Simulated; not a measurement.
System: Al2W, space group Pnma (No. 62), 12 atoms in the cell.

```yaml
crystal:
  lattice:
    - [10.20417, 0.00000, 0.00000]
    - [0.00000, 3.34552, 0.00000]
    - [0.00000, 0.00000, 6.07784]
  atoms:
    - { symbol: Al, position: [0.89918, 0.75000, 0.01746] }
    - { symbol: Al, position: [0.29456, 0.75000, 0.88004] }
    - { symbol: Al, position: [0.79456, 0.75000, 0.61996] }
    - { symbol: Al, position: [0.39918, 0.75000, 0.48254] }
    - { symbol: Al, position: [0.10082, 0.25000, 0.98254] }
    - { symbol: Al, position: [0.70544, 0.25000, 0.11996] }
    - { symbol: Al, position: [0.20544, 0.25000, 0.38004] }
    - { symbol: Al, position: [0.60082, 0.25000, 0.51746] }
    - { symbol: W, position: [0.05405, 0.75000, 0.63884] }
    - { symbol: W, position: [0.55405, 0.75000, 0.86116] }
    - { symbol: W, position: [0.94595, 0.25000, 0.36116] }
    - { symbol: W, position: [0.44595, 0.25000, 0.13884] }
```

DFT PBE, scalar-relativistic, plane waves, PAW, no spin polarisation, 4×12×6 k mesh.

What will the band structure and density of states look like? The path is Γ–X–S–Y–Γ–Z–U–R–T–Z|X–U|Y–T|S–R.

A metal: 4 bands cross the Fermi level along this path. Bands cross the Fermi level on Γ–X, X–S, Y–Γ, Γ–Z, U–R, R–T, T–Z and Y–T, and not on S–Y, Z–U, X–U and S–R. At T the nearest levels lie 0.44 eV below and 0.92 eV above the Fermi level. The density of states at the Fermi level is about 4.5 per eV and cell (mean within 0.25 eV), or 0.38 per atom.

The structure is an invented one, so it need not be a known or stable phase. Spin-orbit coupling is left out, which matters for W.

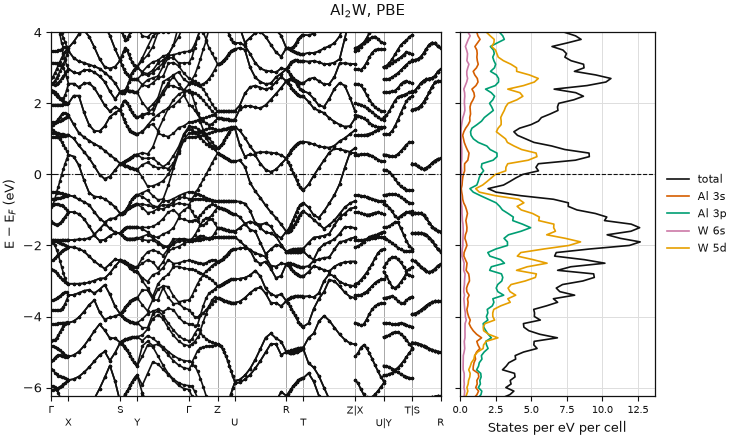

Band structure and density of states. Energies are counted from the Fermi level. The partial curves are projected on Löwdin-orthogonalised atomic shells.

Time and hardware: the PBE single point behind this (12 atoms in its input) took 64 s on one thread of AMD EPYC 9R45 (Zen 5), with a peak memory of 1.4 GiB. The command was `dft run input.yaml --threads 1 --pin off --max-ram 2560MiB --backend cpu --events-out ev --progress --plain --runs-dir out`. The host was shared with other jobs. The program was a development build.
